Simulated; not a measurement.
# Dielectric response of CaO (110) films, part 7 of 7

How well do thin rocksalt CaO (110) films screen a perpendicular field?

Plane-wave DFT, PBE, built-in PAW (the session's first sound run).

So far. Step 44 (The bulk crystal): The gap is 3.66 eV. Step 45 (Band edges against the vacuum, levels PBE): The program warns that the averaged potential varies by 0.06 eV in the slab's middle, which these edges carry as an error.

**46. The bulk with HSE06, k-mesh 8×8×8**

This step: plane-wave DFT, HSE06, built-in PAW.

System of this step: rocksalt CaO. It takes space group Fm-3m (No. 225, cubic). Conventional cell: a = 4.810 Å, b = 4.810 Å, c = 4.810 Å, α = 90.00°, β = 90.00°, γ = 90.00°. Ca has 6 O at 2.40 Å nearest. Nearest to O lie 6 Ca at 2.40 Å. Farther neighbours and most contacts between anions are not listed.

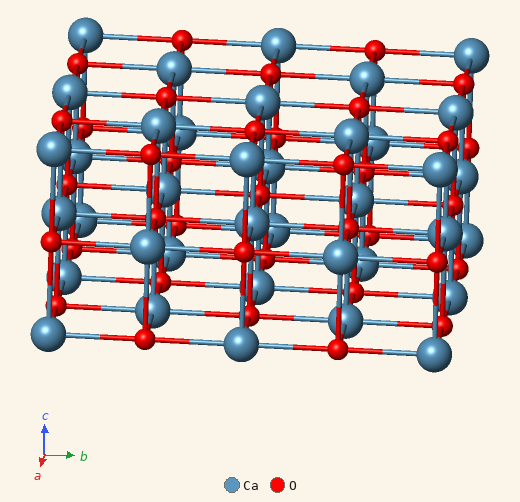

The cell of this step (calcium blue, oxygen red). 2×2×1 conventional cells are drawn. Some periodic images of atoms are drawn too.

A hybrid functional removes part of the gap error, and is affordable in the small bulk cell.

File input.yaml:

```yaml
crystal:
  lattice:
    - [0.0, 2.405, 2.405]
    - [2.405, 0.0, 2.405]
    - [2.405, 2.405, 0.0]
  atoms:
    - { symbol: Ca, position: [0.0, 0.0, 0.0] }
    - { symbol: O, position: [0.5, 0.5, 0.5] }
kpoints:
  mp_grid: { grid: [8, 8, 8] }
hamiltonian:
  xc: hse06
scf:
  occupations: { method: fixed }
  convergence: { dr2_threshold: 1.0e-08 }
output:
  eigenvalues: true
checkpoint:
  write: bulk-hse.run
  compress: false
  write_wavefunctions: false
```

On the command line:

```
$ dft run input.yaml --threads 4 --pin off --max-ram 16384MiB --backend cpu --events-out ev --progress --plain --runs-dir out
```

Numbers of over 12 decimals in the logs are rounded to 6 here.

The program printed:

```text
[...]
davidson cushion auto → on  (no smearing: the cushion is to keep the highest requested band from converging to the state above it; pin scf.eigensolver.cushion to override)
Crystal: 2 atoms, lattice volume = 27.821 Å³
Basis set: ecut = 420 eV, 537 PW (Γ)
Bands: 12, of which v1, the nominal top of the filled ones, is band 8 counted from 1 (7 counted from 0)
Symmetry: 48 space group operations
[...]
k-points: 29 of 512
[...]
SCF iter   1: F=—  HF=-2387.721918 eV  |F-HF|=—  |Δ(HF+E_count)|=         —  Δρ=6.19e-4  dr2=5.80e-5  ethr=1.77e-3  ⟨swp⟩=2.2  Hψ=2696  notcnv=0
[...]
SCF iter   2: F=-2387.722129 eV  HF=-2387.722080 eV  |F-HF|=4.91e-5  |Δ(HF+E_count)|=   1.62e-4  Δρ=3.42e-4  dr2=1.25e-5  ethr=3.62e-7  ⟨swp⟩=4.2  Hψ=1227  notcnv=0  defer=1
SCF 1 stopped early in 2 iterations: F = -2387.722129 eV  dr2 = 1.25e-5
[...]
Exchange kernel: α = 0.2500, screened, ω = 0.2079 Å⁻¹, Wigner–Seitz truncation, v(0) = 1046.8942 eV·Å³, q-mesh 8×8×8, nearest image of the exchange supercell L = 27.21 Å, pair-density grid 15×15×15, without the augmentation charges, whose exchange is taken in its separable form by FFT convolution over the k-point mesh (sized by the pseudopotential files, 20×20×20 at the most), smooth part of the exact exchange by density-matrix convolution
Frozen-core exchange: fock
SCF iter   1: F=—  HF=-2388.313228 eV  |F-HF|=—  |Δ(HF+E_count)|=         —  Δρ=9.52e-3  dr2=4.13e-2  ethr=7.83e-7  ⟨swp⟩=7.4  Hψ=2016  notcnv=0
[...]
SCF iter   6: F=-2388.306527 eV  HF=-2388.306528 eV  |F-HF|=1.22e-6  |Δ(HF+E_count)|=   8.29e-5  Δρ=9.44e-5  dr2=2.33e-6  ethr=5.06e-8  ⟨swp⟩=3.9  Hψ=1183  notcnv=0
SCF 2 stopped early in 6 iterations: F = -2388.306527 eV  dr2 = 2.33e-6
[...]
hybrid outer 1: dexx = +7.820e-3 eV, tail = 1.73e-5 eV
[...]
Frozen-core exchange: fock
SCF iter   1: F=—  HF=-2388.306563 eV  |F-HF|=—  |Δ(HF+E_count)|=         —  Δρ=6.66e-5  dr2=6.68e-7  ethr=5.41e-7  ⟨swp⟩=3.0  Hψ=903  notcnv=0
[...]
SCF iter   4: F=-2388.306563 eV  HF=-2388.306563 eV  |F-HF|=1.98e-10  |Δ(HF+E_count)|=   2.48e-8  Δρ=1.45e-6  dr2=5.53e-10  ethr=1.36e-10  ⟨swp⟩=3.2  Hψ=1000  notcnv=0
SCF 3 converged in 4 iterations: F = -2388.306563 eV  dr2 = 5.53e-10
hybrid outer 2: dexx = +2.705e-7 eV, tail = 5.16e-9 eV, Δε = 2.33e-3 eV (about 5.05e-5 eV left of the loop's levels)
hybrid SCF converged: 2 outer / 10 inner (+2 warm-up), last move |dexx| = 2.70e-7 eV, tail = 5.16e-9 eV
[...]
Free energy (F): -2388.306563 eV
Frozen-core exchange: fock
[...]
Internal energy: -2388.306563 eV  (E = F + TS)
E sigma→0 (E₀):  -2388.306563 eV
Fermi energy:    6.604877 eV
[...]
--- Band table (eV; the first three rows and the last of 29) ---
  k-point 0: bands = [... 4 lower, -10.4123, 6.6049, 6.6049, 6.6049, 12.8303, 14.7909, 14.7909, 14.7909]
  k-point 1: bands = [... 4 lower, -10.1422, 6.0628, 6.3931, 6.3931, 13.5338, 14.7137, 15.0794, 15.0794]
  k-point 2: bands = [... 4 lower, -9.6214, 5.0067, 5.9301, 5.9301, 14.6921, 15.1143, 15.8451, 15.8451]
  k-point 28: bands = [... 4 lower, -9.6866, 5.2402, 5.4625, 5.4625, 14.7898, 14.7898, 17.1463, 18.5182]
```

Elapsed: 6 s, on 4 threads of Arm Neoverse V2, shared host; peak memory 1.3 GiB.

Numbers from this step:

```
gap on the k-mesh : 5.313 eV
```

The gap is 5.31 eV.

**47. Band edges against the vacuum, levels HSE06**

This step: plane-wave DFT, PBE, built-in PAW; band edges against the vacuum, bulk levels by HSE06.

System of this step: CaO (110), 16 units. The cell holds 32 atoms: 16 Ca and 16 O. Cell: a = 3.401 Å, b = 4.810 Å, c = 43.509 Å, α = 90.0°, β = 90.0°, γ = 90.0°. It derives from CaO (rocksalt CaO). Vacuum lies along c.

The same line-up with the hybrid's levels.

File align.yaml:

```yaml
surface:
  bulk: { run: bulk.run, levels_from: { run: bulk-hse.run } }
  slab: { run: end16.run, axis: 3 }
  face: plus
  period: 1.70059
```

On the command line:

```
$ dft align-bands align.yaml -- --threads 4 --pin off
```

The program printed:

```text
plus face
ionisation energy 5.221 eV
electron affinity -0.091 eV
  bulk: levels by hse06 on the potential of pbe; from 20.90 to 22.60 Å its average varies by 0.0633 eV and climbs by -0.0000; the bulk's density to 0.83 % (its layers are strained against the bulk's: take a thicker slab or side, or run the bulk at their strain)
  vacuum: slopes by 0.0000 eV/Å; line-up 8.0227 eV
  of the bulk's run: of the levels' run: its band edges are its mesh's, and a band can turn off it. A run with kpoints.band_path: { path: [VBM, CBM], npoints: 1 } finds the zone's; its band edges are of a coarser mesh than the slab's or the interface's, whose density can shift them: a run under levels_from is taken as it is
[...]
```

It took 0.08 s on 4 threads.

This step gave:

| Item | Value |
| --- | --- |
| ionisation energy | 5.221 eV |
| electron affinity | -0.09120 eV |

Check by hand: ionisation energy less affinity, 5.22 − (-0.09) = 5.31 eV, is the bulk gap at this level.

The program warns that the averaged potential varies by 0.06 eV in the slab's middle, which these edges carry as an error.

**48. The same run with other settings**

This step: plane-wave DFT, PBE, built-in PAW.

System of this step: CaO (110), 5 units. The cell holds 10 atoms: 5 Ca and 5 O. Cell: a = 3.401 Å, b = 4.810 Å, c = 24.802 Å, α = 90.0°, β = 90.0°, γ = 90.0°. It derives from CaO (rocksalt CaO). Vacuum lies along c.

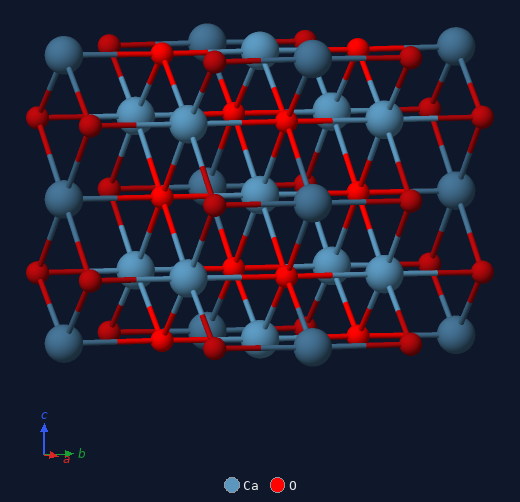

The cell of this step (calcium blue, oxygen red). Some periodic images of atoms are drawn too.

An input spoilt on purpose, to show how the run answers: it repeats the earlier run at 0.05 V/Å, 5 units with efield.axis from 3 to 0, and scf.max_iter set to 75.

File input.yaml:

```yaml
crystal:
  lattice:
    - [3.40118362, 0.0, 0.0]
    - [0.0, 4.81, 0.0]
    - [0.0, 0.0, 24.802367235]
  atoms:
    - { symbol: Ca, position: [0.5, 0.5, 0.3664714467] }
    - { symbol: O, position: [0.5, 0.0, 0.3673303843] }
    - { symbol: Ca, position: [0.0, 0.0, 0.4285392016] }
    - { symbol: O, position: [0.0, 0.5, 0.4282478793] }
    - { symbol: Ca, position: [0.5, 0.5, 0.5000000006] }
    - { symbol: O, position: [0.5, 0.0, 0.4999999991] }
    - { symbol: Ca, position: [0.0, 0.0, 0.5714607986] }
    - { symbol: O, position: [0.0, 0.5, 0.5717521205] }
    - { symbol: Ca, position: [0.5, 0.5, 0.6335285535] }
    - { symbol: O, position: [0.5, 0.0, 0.6326696159] }
kpoints:
  mp_grid: { grid: [8, 6, 1] }
hamiltonian:
  xc: pbe
scf:
  occupations: { method: fixed }
  convergence: { dr2_threshold: 1.0e-10 }
  max_iter: 75
efield:
  axis: 0
  dipole_correction: true
  ramp_position: 0.97
  ramp_width: 0.06
  amplitude: 0.05
output:
  write_potential: true
  write_density: true
  volumetric_format: npy
```

On the command line:

```
$ dft run input.yaml --threads 4 --pin off --max-ram 16384MiB --backend cpu --events-out ev --progress --plain --runs-dir out
```

The program printed:

```text
Error: invalid value for `efield.axis`: must be in [1, 3]; got 0
```

Run time: 0.03 s. Hardware: 4 threads; peak memory 0.029 GiB.

The input was rejected at the start.

The program's message: “Error: invalid value for `efield.axis`: must be in [1, 3]; got 0”

The fault put into the input: an axis of 0, outside the range 1 to 3.

**49. A changed input**

An input spoilt on purpose, to show how the run answers: it repeats the earlier run at 0.05 V/Å, 5 units with efield.amplitude from 0.05 to 0 and efield.dipole_correction from true to false, and scf.max_iter set to 50.

input.yaml, as its differences from that of step 48:

```diff
@@ -23,9 +23,9 @@
   convergence: { dr2_threshold: 1.0e-10 }
-  max_iter: 75
+  max_iter: 50
 efield:
-  axis: 0
-  dipole_correction: true
+  axis: 3
+  dipole_correction: false
   ramp_position: 0.97
   ramp_width: 0.06
-  amplitude: 0.05
+  amplitude: 0
 output:
```

The program printed:

```text
Error: invalid value for `efield.amplitude`: is zero with dipole_correction: false — the section would apply nothing; set a non-zero amplitude, enable dipole_correction, or remove the block
```

It took 0.03 s on 4 threads; peak memory 0.029 GiB.

The program refused the input before any cycle.

The program's message: “Error: invalid value for `efield.amplitude`: is zero with dipole_correction: false — the section would apply nothing; set a non-zero amplitude, enable dipole_correction, or remove the block”

The fault put into the input: a field block that applies nothing.

**50. Summary of results**

```yaml
electronic_eps_from_the_thickness_series: 3.78
static_eps_from_the_thickness_series: 13.5
local_electronic_eps_middle_of_16_units: 3.79
ionisation_energy_levels_by_pbe: 4.16 eV
electron_affinity_levels_by_pbe: 0.501 eV
ionisation_energy_levels_by_hse06: 5.22 eV
electron_affinity_levels_by_hse06: -0.0912 eV
```

The films give an electronic ε of 3.78 and a static ε of 13.5. The slope of the series and the field inside the thickest film give 3.78 and 3.79, in agreement. Ions raise ε from 3.78 to 13.5. HSE06 levels deepen the valence edge by 1.06 eV on the same PBE surface dipole. The bulk conduction edge lies above the vacuum level: a negative electron affinity. The alignment warns that the averaged potential still varies by 0.06 eV in the slab's middle, which the band edges carry as an error. The in-plane lattice constants are held at typed bulk values. Semilocal functionals tend to overestimate the electronic ε a little.

[Logs are printed without paths, hosts, clocks, repeated set-up lines and the standing remarks that a program may print on its own settings, such as how far it seeks lower states.]

[Hosts, paths, dates, database ids (printed as entryN), source tags and the programs' standing remarks are cut or masked in the printed files.]

[Maps of the electrostatic potential energy from the program leave out the sawtooth potential of an applied field or a dipole correction, so their vacuum need not be flat; planar profiles and work functions include it.]
